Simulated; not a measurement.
# The potential across BN (10-10), 6 units

BN (10-10), 6 units between vacuum on both sides (PBE, 10 × 6 k-points in the plane). The curve is the electrostatic potential energy of an electron, averaged over planes parallel to the surface; zero is the valence edge.

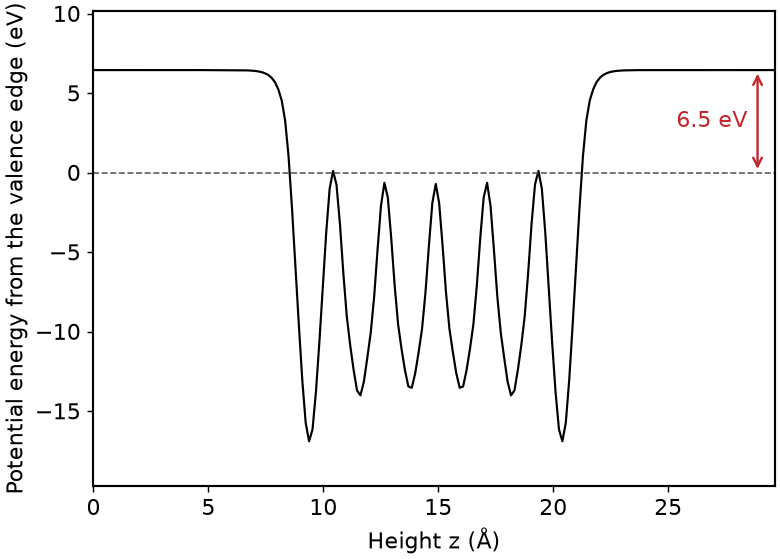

Away from the layers the potential is flat, and its height above the valence edge is the ionisation energy: 6.5 eV on both faces. Near the atoms the curve depends on how their cores are smoothed; only its flat parts count here. PBE puts the valence edge too high as a rule, so measured ionisation energies tend to be larger. The sheet is a model: the run doesn't tell whether it can be made.

Unless a measurement is named, the values are calculated.

Cost of the run (SCF and DOS, PBE, BN, 24 atoms, k-mesh 10×6×1, cutoff 420 eV): 25 s of wall time on 4 threads of Arm Neoverse V2, shared host.
